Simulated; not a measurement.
# Atomic calculation, with input and output: Db⁺

- system: Db⁺ (Z = 105, 104 electrons) in the configuration [Rn] 5f13.5 6d2.5 7s2.
- method: scalar-relativistic Kohn-Sham, r2SCAN, spin-unpolarised, spherical densities, finite nucleus (the in-house radial solver)

### Key numbers

```tsv
quantity	value
outcome	converged
total energy	−39452.4318 hartree
kinetic energy	49661.4920 hartree
electron–nucleus energy	−102817.0568 hartree
Hartree energy	14305.8218 hartree
exchange–correlation energy	−602.688815 hartree
radius at density 0.001 e/bohr³	4.50 bohr
SCF iterations	12
hardware	1 CPU thread, shared host
```

### The input
```
Z 105
configuration [Rn] 5f13.5 6d2.5 7s2
relativity scalar-relativistic
functional r2scan,r2scan
spin unpolarised
nucleus finite rms 5.9599 fm
c 137.035999084
```

Energies in input and log are in hartree, lengths in bohr (the nuclear radius in fm).

Launched within a batch (the task file carries these settings):
```bash
python <driver script> task.json out
```

### The program's output
```
1s      1   2.0000       -5946.31994572
2s      1   2.0000       -1175.47251748
2p      1   6.0000        -921.24569333
3s      1   2.0000        -309.97945198
3p      1   6.0000        -241.23511413
3d      1  10.0000        -193.45460495
4s      1   2.0000         -85.68591240
4p      1   6.0000         -63.31959876
4d      1  10.0000         -45.02111436
4f      1  14.0000         -27.15699649
5s      1   2.0000         -20.92587254
5p      1   6.0000         -13.68997296
5d      1  10.0000          -7.24278053
5f      1  13.5000          -1.31398087
6s      1   2.0000          -3.54739197
6p      1   6.0000          -1.77446210
6d      1   2.5000          -0.41485901
7s      1   2.0000          -0.50898281
Etot -39452.4317690512
Ekin 49661.49203582556
Encl -102817.05680208528
Eh 14305.82181209411
Exc -602.6888148855969
err 1.6167673725311402e-06
it 12
```

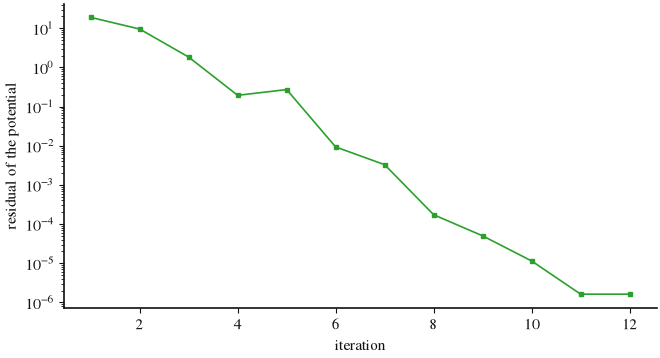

**Figure 1.** Convergence: residual of the potential against the iteration. The residual falls almost steadily, with no more than small rises or pauses. It goes from 19 to 1.6×10⁻⁶ in 12 steps.

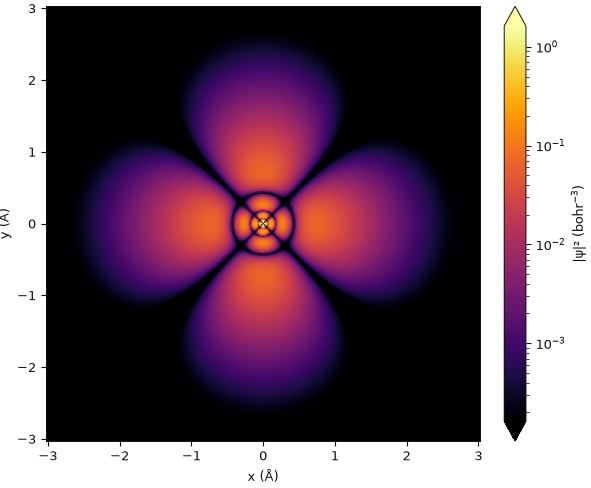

**Figure 2.** The 6d(x²−y²) orbital. The radial function comes from the spherical calculation and is multiplied by a real spherical harmonic; the overall sign is chosen so that the largest lobe of P(r) is positive; at the scalar-relativistic level it is the large component. In the xy plane through the nucleus, the colour gives |ψ|² on a logarithmic scale. (1 bohr = 0.529 Å.) It has two nodal planes at 45° to x and y and 3 radial nodes, at r = 0.129, 0.334 and 0.815 bohr. The outermost maximum of P² lies at 1.74 bohr, ⟨r⟩ = 2.22 bohr, 90 % of the charge lies within 3.41 bohr, and the eigenvalue is −11.3 eV, with 2.5 electrons in the shell.

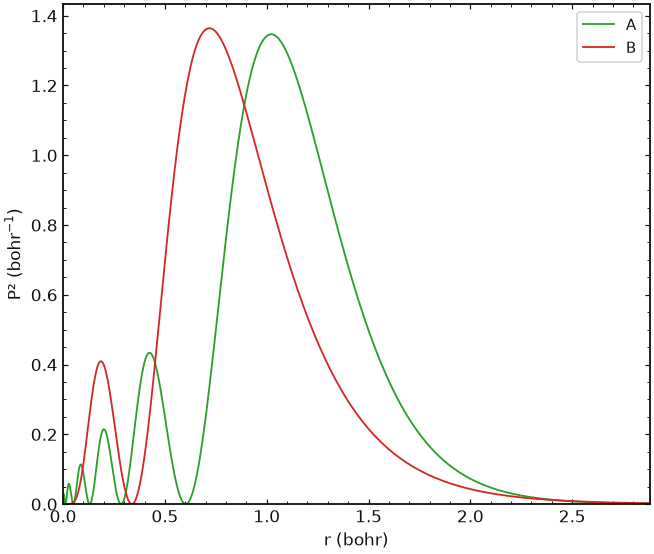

**Figure 3.** The radial probability densities P² of 6s and 5f. A is 6s; B is 5f. 5f: outer maximum at 0.718 bohr, ⟨r⟩ = 0.887 bohr, 1 node, eigenvalue −35.8 eV; 6s: outer maximum at 1.02 bohr, ⟨r⟩ = 1.11 bohr, 5 nodes, eigenvalue −96.5 eV. The innermost lobes are too small to be seen at this scale.

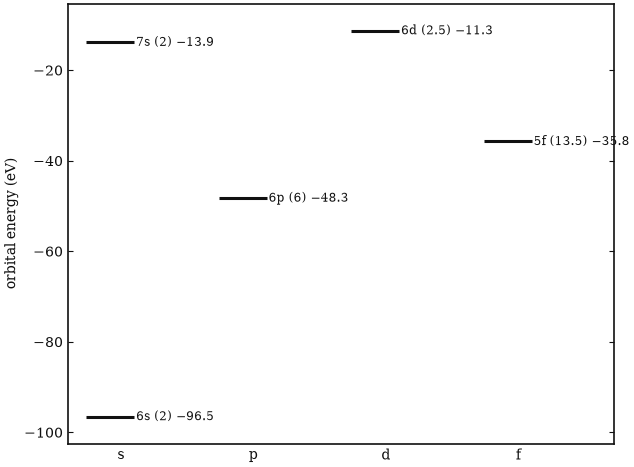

**Figure 4.** The outer levels are drawn (occupations in brackets). The highest occupied level is 6d at −11.3 eV. The highest 4 occupied levels, from the top down, are 6d (−11.3 eV), 7s (−13.9 eV), 5f (−35.8 eV), 6p (−48.3 eV). The open 5f shell lies under a filled one.

The run behind this took 0.19 s of wall time on one thread (processor not recorded).
